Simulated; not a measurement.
## C$_{2}$H$_{4}$P (charge −1): geometry relaxation

- system: C$_{2}$H$_{4}$P, charge −1
- method: PBE-QIDH/MINI, RKS

The geometry comes from this level: GFN2-xTB. Figures and captions count atoms from 1; the log counts them from 0 in places.

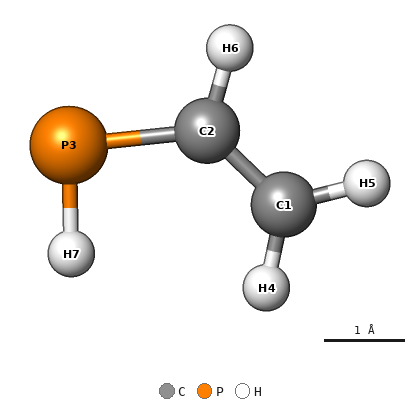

*The input geometry (ball-and-stick view, seen at a tilt; atoms are numbered from 1 in the order of the input).*

Bond lengths as drawn: C–C 1.34 Å, C–H 1.08 to 1.09 Å, C–P 1.76 Å and H–P 1.37 Å.

### Results in brief

- outcome: converged
- total energy: −417.104158 hartree
- SCF energy: −417.047323 hartree
- basis functions: 23
- largest force: 0.009 eV/Å
- SCF solution under orbital rotations: stable
- HOMO: −0.75 eV
- LUMO: 7.77 eV
- hardware: 1 thread of Arm Neoverse V2, 128 GiB of memory available, shared host
- wall time: 11 s
- peak memory: 0.099 GiB

### Remarks

The input asks for low accuracy.

### Input
```yaml
crystal:
  periodic: [false, false, false]
  atoms:
    - {symbol: C, position_ang: [0.004510, 0.374330, -0.866450]}
    - {symbol: C, position_ang: [-0.178170, 0.368090, 0.462820]}
    - {symbol: P, position_ang: [0.064920, -0.929080, 1.623580]}
    - {symbol: H, position_ang: [0.353200, -0.497900, -1.398870]}
    - {symbol: H, position_ang: [-0.191740, 1.259240, -1.460420]}
    - {symbol: H, position_ang: [-0.528720, 1.281210, 0.943700]}
    - {symbol: H, position_ang: [0.476000, -1.855900, 0.695650]}
basis:
  gaussian:
    orbitals: MINI.json
    fitting: {mean_field: def2-universal-jkfit, correlation: def2-TZVP-rifit.json}
relax: {max_steps: 60}
total_charge: -1
output: {orbitals: {seedname: orbitals}}
hamiltonian: {xc: {name: PBE-QIDH}, pseudopotentials: {relativity: none}}
accuracy: low
```

Launch command:
```bash
dft run run.yaml --threads 1 --pin off --max-ram 2610MiB --events-out events.jsonl --progress --plain --runs-dir runs
```

### Log
```
The last accepted step is kept in runs//last_step.txt (removed where the run ends without a failure and the disk answers)
Functional definition: PBE-QIDH
  name "PBE-QIDH"
  parameter a = 3^(-1/3)
  parameter c = 1/3
  exchange = (1 - a)*pbe_x + a*exact_x
  correlation = (1 - c)*pbe_c + c*(mp2_os + mp2_ss)
350 factors; integrals over basis functions are off by at most 1.1e-3 eV
325 factors; integrals over basis functions are off by at most 1.8e-1 eV
mean field evaluation 1: about -11346.1211 eV, gradient 1.7e1 eV
mean field evaluation 2: about -11346.1231 eV, gradient 1.7e1 eV
mean field evaluation 4: about -11347.3590 eV, gradient 1.0e0 eV
mean field evaluation 8: about -11347.3653 eV, gradient 3.5e-2 eV
mean field -11347.36529392 eV, -417.0079830311 hartree, gradient 9.5e-7 eV, S^2 0.000000; 0 other end points of the search recorded, 0 dependent functions left out
7 core orbitals not correlated: weight in the atoms' cores, before any rotation towards them, 1.000 or more for the frozen orbitals, at most 0.000 for the correlated occupied ones
reference -11347.36530321 eV, -417.0079833725 hartree; 9, 9 occupied and 7, 7 virtual orbitals, 325 factors
second order -4.04210084 eV of doubles, -0.00000000 eV of singles
the calculation of the forces begins
mean field evaluation 16: about -11347.3653 eV, gradient 9.5e-7 eV
relax step   1: F+E_penalty+E_count = -11348.71266087 eV  Δ(F+E_penalty+E_count) = +0.000e0 eV  max|allowed force component| = 5.297e0 eV/Å  Δτ_max = 0.0000 Å  (34 SCF iters, accepted)
these checks for a lower state are left out or cut short: starts, cluster_reference, orbital_swaps, neighbouring_geometries, increment
350 factors; integrals over basis functions are off by at most 1.1e-3 eV
325 factors; integrals over basis functions are off by at most 1.8e-1 eV
mean field -11348.37724269 eV, -417.0451714626 hartree, gradient 1.7e-6 eV, S^2 0.000000; 0 other end points of the search recorded, 0 dependent functions left out
7 core orbitals not correlated: weight in the atoms' cores, before any rotation towards them, 1.000 or more for the frozen orbitals, at most 0.000 for the correlated occupied ones
reference -11348.37725209 eV, -417.0451718079 hartree; 9, 9 occupied and 7, 7 virtual orbitals, 325 factors
second order -4.48449759 eV of doubles, -0.00000000 eV of singles
the calculation of the forces begins
relax step   2: F+E_penalty+E_count = -11349.87207522 eV  Δ(F+E_penalty+E_count) = -1.159e0 eV  max|allowed force component| = 1.733e0 eV/Å  Δτ_max = 0.1088 Å  (35 SCF iters, accepted)
these checks for a lower state are left out or cut short: starts, cluster_reference, orbital_swaps, neighbouring_geometries, increment
350 factors; integrals over basis functions are off by at most 1.1e-3 eV
325 factors; integrals over basis functions are off by at most 1.8e-1 eV
mean field -11348.43859525 eV, -417.0474261276 hartree, gradient 2.4e-6 eV, S^2 0.000000; 0 other end points of the search recorded, 0 dependent functions left out
7 core orbitals not correlated: weight in the atoms' cores, before any rotation towards them, 1.000 or more for the frozen orbitals, at most 0.000 for the correlated occupied ones
reference -11348.43860474 eV, -417.0474264761 hartree; 9, 9 occupied and 7, 7 virtual orbitals, 325 factors
second order -4.62776565 eV of doubles, -0.00000000 eV of singles
the calculation of the forces begins
mean field evaluation 32: about -11348.4386 eV, gradient 2.4e-6 eV
relax step   3: F+E_penalty+E_count = -11349.98118380 eV  Δ(F+E_penalty+E_count) = -1.091e-1 eV  max|allowed force component| = 1.802e-1 eV/Å  Δτ_max = 0.0750 Å  (36 SCF iters, accepted)
these checks for a lower state are left out or cut short: starts, cluster_reference, orbital_swaps, neighbouring_geometries, increment
350 factors; integrals over basis functions are off by at most 1.1e-3 eV
325 factors; integrals over basis functions are off by at most 1.8e-1 eV
mean field -11348.43485189 eV, -417.0472885615 hartree, gradient 1.1e-6 eV, S^2 0.000000; 0 other end points of the search recorded, 0 dependent functions left out
7 core orbitals not correlated: weight in the atoms' cores, before any rotation towards them, 1.000 or more for the frozen orbitals, at most 0.000 for the correlated occupied ones
reference -11348.43486138 eV, -417.0472889101 hartree; 9, 9 occupied and 7, 7 virtual orbitals, 325 factors
second order -4.64135835 eV of doubles, -0.00000000 eV of singles
the calculation of the forces begins
relax step   4: F+E_penalty+E_count = -11349.98197134 eV  Δ(F+E_penalty+E_count) = -7.875e-4 eV  max|allowed force component| = 6.683e-2 eV/Å  Δτ_max = 0.0099 Å  (32 SCF iters, accepted)
these checks for a lower state are left out or cut short: starts, cluster_reference, orbital_swaps, neighbouring_geometries, increment
350 factors; integrals over basis functions are off by at most 1.1e-3 eV
325 factors; integrals over basis functions are off by at most 1.8e-1 eV
mean field -11348.43557558 eV, -417.0473151566 hartree, gradient 9.1e-7 eV, S^2 0.000000; 0 other end points of the search recorded, 0 dependent functions left out
7 core orbitals not correlated: weight in the atoms' cores, before any rotation towards them, 1.000 or more for the frozen orbitals, at most 0.000 for the correlated occupied ones
reference -11348.43558507 eV, -417.0473155054 hartree; 9, 9 occupied and 7, 7 virtual orbitals, 325 factors
second order -4.64003320 eV of doubles, -0.00000000 eV of singles
the calculation of the forces begins
relax step   5: F+E_penalty+E_count = -11349.98225331 eV  Δ(F+E_penalty+E_count) = -2.820e-4 eV  max|allowed force component| = 2.896e-2 eV/Å  Δτ_max = 0.0072 Å  (30 SCF iters, accepted)
these checks for a lower state are left out or cut short: starts, cluster_reference, orbital_swaps, neighbouring_geometries, increment
350 factors; integrals over basis functions are off by at most 1.1e-3 eV
325 factors; integrals over basis functions are off by at most 1.8e-1 eV
mean field -11348.43578881 eV, -417.0473229927 hartree, gradient 2.2e-6 eV, S^2 0.000000; 0 other end points of the search recorded, 0 dependent functions left out
7 core orbitals not correlated: weight in the atoms' cores, before any rotation towards them, 1.000 or more for the frozen orbitals, at most 0.000 for the correlated occupied ones
reference -11348.43579830 eV, -417.0473233415 hartree; 9, 9 occupied and 7, 7 virtual orbitals, 325 factors
second order -4.63968801 eV of doubles, -0.00000000 eV of singles
the calculation of the forces begins
relax step   6: F+E_penalty+E_count = -11349.98235148 eV  Δ(F+E_penalty+E_count) = -9.817e-5 eV  max|allowed force component| = 6.604e-3 eV/Å  Δτ_max = 0.0033 Å  (27 SCF iters, accepted)
350 factors; integrals over basis functions are off by at most 1.1e-3 eV
325 factors; integrals over basis functions are off by at most 1.8e-1 eV
mean field evaluation 64: about -11348.4358 eV, gradient 2.0e-3 eV
```

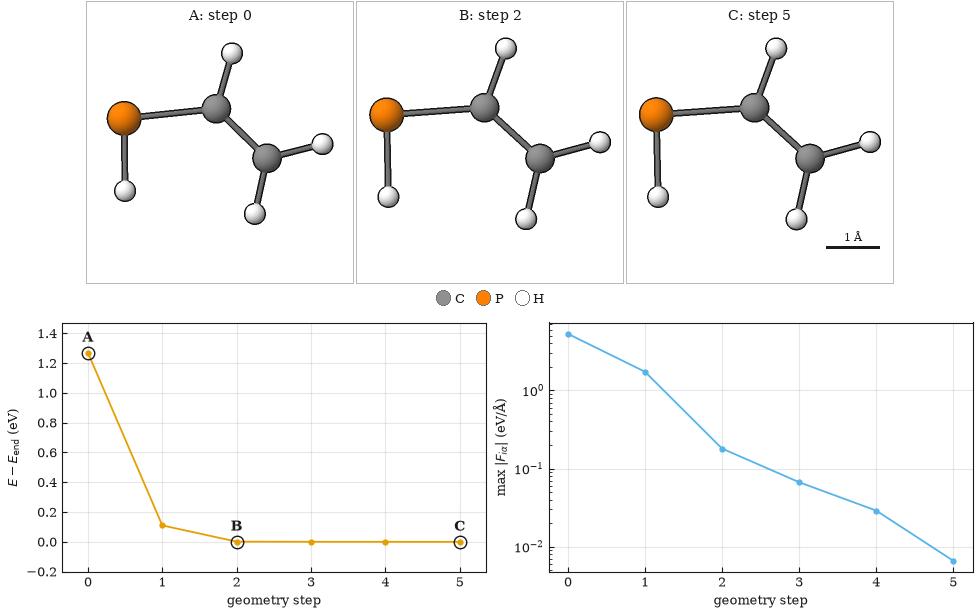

*Frames of the relaxation (ball-and-stick view, seen at a tilt) above the curves, on which the letters mark them (the first geometry is step 0 here and step 1 in the log).*

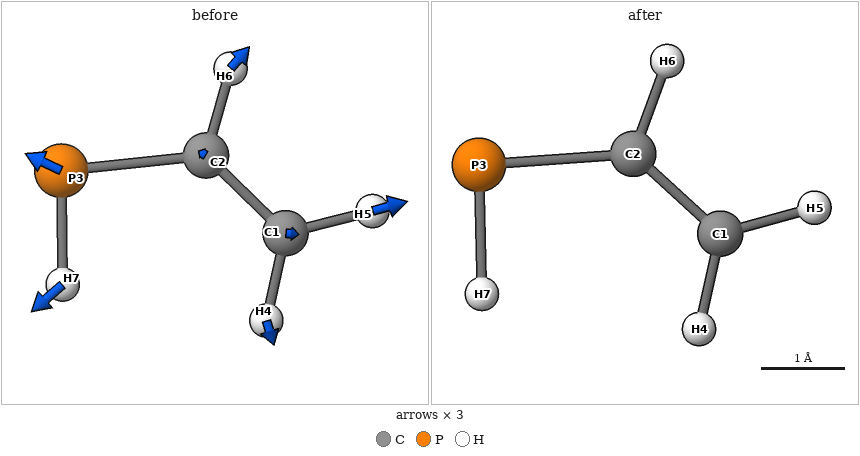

*Before (left) and after (right) the relaxation, at one scale (ball-and-stick view, seen at a tilt). The blue arrows give the displacements, magnified 3 times.*

H7 moves most after the best rigid fit: 0.17 Å. By element the largest moves are H 0.17 Å, P 0.17 Å, C 0.06 Å. Among the contacts that change: P3–H7 1.374 → 1.559 Å, C2–P3 1.758 → 1.869 Å, C2–H6 1.090 → 1.194 Å, C1–H4 1.080 → 1.180 Å. Among the angles that change: C1–C2–H6 118.5° → 112.4°, C1–C2–P3 129.7° → 133.5°, C2–P3–H7 95.3° → 92.7°. Over 5 geometry steps the energy falls by 1.270 eV. The largest force component goes from 5.3 to 0.0066 eV/Å. (Atoms are counted from 1 in the order of the input.)

```
mean field -11348.43578881 eV, -417.0473229927 hartree, gradient 2.2e-6 eV, S^2 0.000000; 1 other end points of the search recorded, 0 dependent functions left out
7 core orbitals not correlated: weight in the atoms' cores, before any rotation towards them, 1.000 or more for the frozen orbitals, at most 0.000 for the correlated occupied ones
reference -11348.43579830 eV, -417.0473233415 hartree; 9, 9 occupied and 7, 7 virtual orbitals, 325 factors
second order -4.63968801 eV of doubles, -0.00000000 eV of singles
the calculation of the forces begins
Total energy: -11349.98236097 eV, -417.1041584713 hartree
Atom 0 at    -0.000132     0.408518    -0.912480 Å, force     0.000275     0.001708    -0.004593 eV/Å
Atom 1 at    -0.180888     0.358455     0.500193 Å, force     0.000915    -0.006420     0.006604 eV/Å
Atom 2 at     0.057508    -0.981957     1.780582 Å, force    -0.000549     0.003440    -0.001771 eV/Å
Atom 3 at     0.377518    -0.547898    -1.491676 Å, force    -0.000404     0.001231    -0.000310 eV/Å
Atom 4 at    -0.216433     1.385301    -1.539527 Å, force     0.000097     0.000239    -0.000710 eV/Å
Atom 5 at    -0.565436     1.396637     0.946589 Å, force    -0.000316     0.000672    -0.000198 eV/Å
Atom 6 at     0.527864    -2.019066     0.716329 Å, force    -0.000019    -0.000870     0.000978 eV/Å
Dipole moment:    -0.050266     0.232113    -0.157100 e Å
```

### Trajectory as extended XYZ (Å, eV, eV/Å), 6 frames, from step=1 to step=6
```
7
Properties=species:S:1:pos:R:3:forces:R:3 step=1 energy=-11348.71266
C     0.0045    0.3743   -0.8665   -0.0729   0.8023  -1.2828
C    -0.1782    0.3681    0.4628    0.3399  -1.8090   1.6218
P     0.0649   -0.9291    1.6236   -0.9892   0.8749   5.2965
H     0.3532   -0.4979   -1.3989    1.2434  -3.1999  -1.7460
H    -0.1917    1.2592   -1.4604   -0.6660   3.0371  -2.0591
H    -0.5287    1.2812    0.9437   -1.1972   3.2601   1.2984
H     0.4760   -1.8559    0.6956    1.3419  -2.9655  -3.1288
7
Properties=species:S:1:pos:R:3:forces:R:3 step=2 energy=-11349.87207
C     0.0045    0.3895   -0.9004   -0.0910   0.3853  -0.2135
C    -0.1811    0.3623    0.4967    0.0519  -0.1134  -0.1689
P     0.0579   -0.9562    1.7220   -0.2146  -0.0908   1.7329
H     0.3725   -0.5511   -1.4680    0.2138  -0.5680  -0.2360
H    -0.2030    1.3436   -1.5283   -0.1142   0.5100  -0.3368
H    -0.5591    1.3561    0.9803   -0.2226   0.7087   0.0670
H     0.5083   -1.9441    0.6977    0.3768  -0.8318  -0.8447
7
Properties=species:S:1:pos:R:3:forces:R:3 step=3 energy=-11349.98118
C    -0.0011    0.4086   -0.9119   -0.0125   0.0207   0.0247
C    -0.1839    0.3587    0.5000    0.0267   0.0322  -0.0779
P     0.0553   -0.9802    1.7718   -0.0116  -0.0380   0.1802
H     0.3768   -0.5494   -1.4834    0.0162  -0.0491  -0.0468
H    -0.2151    1.3820   -1.5422   -0.0050   0.0359  -0.0159
H    -0.5618    1.3945    0.9516   -0.0347   0.0505   0.0057
H     0.5298   -2.0141    0.7141    0.0208  -0.0521  -0.0700
7
Properties=species:S:1:pos:R:3:forces:R:3 step=4 energy=-11349.98197
C    -0.0004    0.4087   -0.9128    0.0155  -0.0157   0.0212
C    -0.1754    0.3592    0.5010   -0.0668   0.0116  -0.0098
P     0.0576   -0.9816    1.7812    0.0134  -0.0082  -0.0177
H     0.3730   -0.5504   -1.4903    0.0121   0.0090  -0.0067
H    -0.2125    1.3861   -1.5402   -0.0094  -0.0011   0.0006
H    -0.5704    1.3939    0.9469    0.0330   0.0112  -0.0007
H     0.5282   -2.0160    0.7141    0.0022  -0.0068   0.0131
7
Properties=species:S:1:pos:R:3:forces:R:3 step=5 energy=-11349.98225
C     0.0001    0.4072   -0.9115   -0.0066   0.0278  -0.0177
C    -0.1814    0.3588    0.5013    0.0116  -0.0290  -0.0114
P     0.0580   -0.9829    1.7808   -0.0096   0.0221   0.0146
H     0.3774   -0.5475   -1.4942   -0.0013  -0.0002   0.0149
H    -0.2162    1.3852   -1.5372    0.0017  -0.0079  -0.0001
H    -0.5659    1.3987    0.9440    0.0020  -0.0098   0.0099
H     0.5281   -2.0195    0.7168    0.0023  -0.0030  -0.0103
7
Properties=species:S:1:pos:R:3:forces:R:3 step=6 energy=-11349.98235
C    -0.0001    0.4085   -0.9125    0.0003   0.0017  -0.0046
C    -0.1809    0.3585    0.5002    0.0009  -0.0064   0.0066
P     0.0575   -0.9820    1.7806   -0.0005   0.0034  -0.0018
H     0.3775   -0.5479   -1.4917   -0.0004   0.0012  -0.0003
H    -0.2164    1.3853   -1.5395    0.0001   0.0002  -0.0007
H    -0.5654    1.3966    0.9466   -0.0003   0.0007  -0.0002
H     0.5279   -2.0191    0.7163    0.0000  -0.0009   0.0010
```

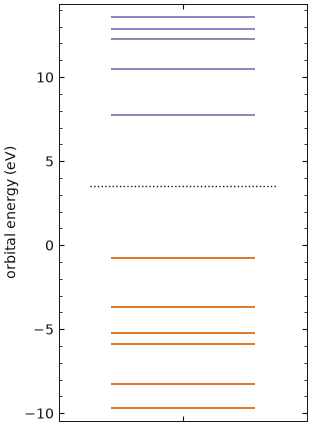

*Orbital energies near the frontier; the dotted line parts filled from empty levels, and levels within 0.02 eV of each other stand side by side.*

Highest filled −0.75 eV, lowest empty 7.77 eV, 8.52 eV apart.
